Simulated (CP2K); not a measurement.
# CH4F2NSi (SMILES F[C](F)N[SiH3]): GFN2-xTB

Aim: the vertical ionisation energy of CH4F2NSi at GFN2-xTB, from 2 runs. 

Program for the calculation: CP2K 2026.2.

2 further runs of the same task are left out: 1 that didn't finish, 1 set aside as unsound or not needed.

## 1. The structure to begin with

CH4F2NSi has 9 atoms, charge 0, and is taken as a doublet. As SMILES, `F[C](F)N[SiH3]`. The coordinates come from a GFN2-xTB relaxation. This is one conformer, not always the lowest.

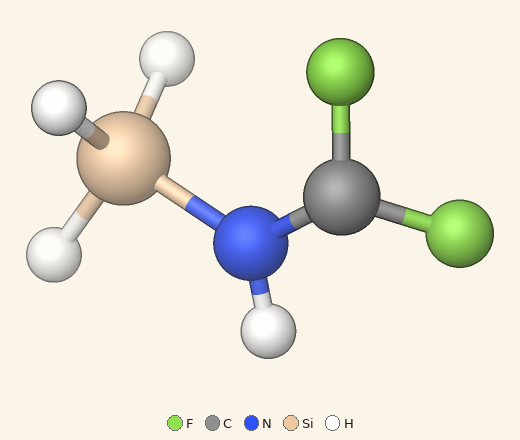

Viewed from a chosen angle; fluorine green, carbon grey, nitrogen blue, silicon light orange, hydrogen white.

## 2. The energy at GFN2-xTB

The input, calc.inp:

```
&GLOBAL
    PROJECT calc
    RUN_TYPE ENERGY
    PRINT_LEVEL MEDIUM
&END GLOBAL

&FORCE_EVAL
    METHOD Quickstep
    &DFT
        CHARGE 0
        MULTIPLICITY 2
        LSD T
        &QS
            METHOD XTB
            EPS_DEFAULT 1.0E-10
            &XTB
                GFN_TYPE TBLITE
                &TBLITE
                    METHOD GFN2
                &END TBLITE
                CHECK_ATOMIC_CHARGES F
            &END XTB
        &END QS
        &POISSON
            PERIODIC NONE
            POISSON_SOLVER ANALYTIC
        &END POISSON
        &SCF
            SCF_GUESS ATOMIC
            EPS_SCF 1.0E-06
            MAX_SCF 150
            ADDED_MOS 4
            &DIAGONALIZATION
                ALGORITHM STANDARD
            &END DIAGONALIZATION
            &MIXING
                METHOD DIRECT_P_MIXING
                ALPHA 0.4
            &END MIXING
            &SMEAR ON
                METHOD FERMI_DIRAC
                ELECTRONIC_TEMPERATURE [K] 300
            &END SMEAR
        &END SCF
        &PRINT
            &MOMENTS
                PERIODIC F
                REFERENCE COM
                MAX_MOMENT 1
            &END MOMENTS
            &MO ON
                ENERGIES T
                OCCUPATION_NUMBERS T
                NDIGITS 6
                &EACH
                    QS_SCF 0
                &END EACH
                ADD_LAST NUMERIC
            &END MO
            &HIRSHFELD OFF
            &END HIRSHFELD
        &END PRINT
    &END DFT
    &SUBSYS
        &CELL
            ABC [angstrom] 12 10.9 11.1
            PERIODIC NONE
        &END CELL
        &COORD
            F     -2.065190    -0.657970     1.450360
            C     -1.361460     0.165990     0.633080
            F     -0.847590     1.173980     1.368110
            N     -0.481600    -0.433110    -0.216260
            Si     1.117170     0.172280    -0.592650
            H     -0.812590    -1.323950    -0.548640
            H      0.949790     1.530620    -1.102020
            H      1.554300    -0.785570    -1.602840
            H      1.947150     0.157740     0.610860
        &END COORD
        &TOPOLOGY
            &CENTER_COORDINATES
            &END CENTER_COORDINATES
        &END TOPOLOGY
    &END SUBSYS
&END FORCE_EVAL
```

On the command line:

```console
OMP_NUM_THREADS=1 cp2k.psmp -i calc.inp -o calc.out
```

What it wrote:

```text
CP2K| version string:                                       CP2K version 2026.2
[...]
 GLOBAL| Method name                                                        CP2K
[...]
 GLOBAL| Run type                                                         ENERGY
[...]
                             - Atoms:                                          9
[...]
                             - Spherical basis functions:                     29
[...]
 Number of electrons:                                                         16
[...]
  *** SCF run converged in    14 steps ***
[...]
  Fermi energy:                                                -0.31920592838089
[...]
 TB_DIPOLE| Moment [Debye]          2.34535339      -0.63044693      -2.84491054
 TB_DIPOLE| Derivative [a.u.]       0.00000000       0.00000000       0.00000000
[...]
 ENERGY| Total FORCE_EVAL ( QS ) energy [hartree]            -18.267497179750155
[...]
```

It took 0.24 s on 1 thread of Arm Neoverse V2, shared host.

## 3. The singlet cation

The input, job.inp:

```
&GLOBAL
    PROJECT_NAME job
    RUN_TYPE ENERGY
    PRINT_LEVEL MEDIUM
&END GLOBAL
&FORCE_EVAL
    METHOD QUICKSTEP
    &DFT
        CHARGE 1
        &QS
            METHOD XTB
            EPS_DEFAULT 1.0E-10
            &XTB
                GFN_TYPE TBLITE
                &TBLITE
                    METHOD GFN2
                &END TBLITE
                CHECK_ATOMIC_CHARGES F
            &END XTB
        &END QS
        # no periodic images
        &POISSON
            PERIODIC NONE
            POISSON_SOLVER ANALYTIC
        &END POISSON
        # SCF settings
        &SCF
            SCF_GUESS ATOMIC
            EPS_SCF 1.0E-06
            MAX_SCF 150
            ADDED_MOS 8
            &DIAGONALIZATION
                ALGORITHM STANDARD
            &END DIAGONALIZATION
            &MIXING
                METHOD DIRECT_P_MIXING
                ALPHA 0.4
            &END MIXING
            &SMEAR ON
                METHOD FERMI_DIRAC
                ELECTRONIC_TEMPERATURE [K] 300
            &END SMEAR
        &END SCF
        # extra output
        &PRINT
            &MOMENTS
                PERIODIC F
                REFERENCE COM
                MAX_MOMENT 1
            &END MOMENTS
            &MO ON
                ENERGIES T
                OCCUPATION_NUMBERS T
                NDIGITS 6
                &EACH
                    QS_SCF 0
                &END EACH
                ADD_LAST NUMERIC
            &END MO
            &HIRSHFELD OFF
            &END HIRSHFELD
        &END PRINT
    &END DFT
    # atoms, cell and kinds
    &SUBSYS
        &CELL
            ABC 12 10.9 11.1
            PERIODIC NONE
        &END CELL
        &COORD
            F     -2.065190    -0.657970     1.450360
            C     -1.361460     0.165990     0.633080
            F     -0.847590     1.173980     1.368110
            N     -0.481600    -0.433110    -0.216260
            Si     1.117170     0.172280    -0.592650
            H     -0.812590    -1.323950    -0.548640
            H      0.949790     1.530620    -1.102020
            H      1.554300    -0.785570    -1.602840
            H      1.947150     0.157740     0.610860
        &END COORD
        &TOPOLOGY
            &CENTER_COORDINATES
            &END CENTER_COORDINATES
        &END TOPOLOGY
    &END SUBSYS
&END FORCE_EVAL
```

On the command line:

```console
OMP_NUM_THREADS=1 cp2k.psmp -i job.inp > job.out 2>&1
```

What it wrote:

```text
CP2K| version string:                                       CP2K version 2026.2
[...]
 GLOBAL| Method name                                                        CP2K
[...]
 GLOBAL| Run type                                                         ENERGY
[...]
                             - Atoms:                                          9
[...]
                             - Spherical basis functions:                     29
[...]
 Number of electrons:                                                         30
[...]
  *** SCF run converged in    16 steps ***
[...]
  Fermi energy:                                                -0.61493468328390
[...]
 TB_DIPOLE| Moment [Debye]          3.14813546      -0.99606297      -3.64632247
 TB_DIPOLE| Derivative [a.u.]       0.00000000       0.00000000       0.00000000
[...]
 ENERGY| Total FORCE_EVAL ( QS ) energy [hartree]            -17.804159618640664
[...]
```

It took 0.22 s on 1 thread of Arm Neoverse V2, shared host.

## 4. Summary of results

At GFN2-xTB:

| quantity | value |
| --- | --- |
| doublet CH4F2NSi: total energy | -18.26750 Eh |
| doublet CH4F2NSi: dipole moment (from atomic charges alone) | 3.74 D |
| doublet CH4F2NSi: HOMO energy (highest over α and β) | -8.96 eV |
| doublet CH4F2NSi: LUMO energy (lowest over α and β) | -8.42 eV |
| singlet cation: total energy | -17.80416 Eh |
| singlet cation: HOMO energy | -17.32 eV |
| singlet cation: LUMO energy | -16.15 eV |
| singlet cation: HOMO–LUMO gap | 1.18 eV |
| vertical ionisation energy (to the singlet cation) | 12.608 eV |

**Reading.** The vertical ionisation energy comes to 12.61 eV (291 kcal/mol). Only the singlet of the ionised species was computed; a triplet could lie lower. No empirical shift is applied, and without it xTB methods put this difference several eV too high. The dipole (doublet CH4F2NSi) comes from point charges on the atoms alone, without atomic dipoles, so it is partial.
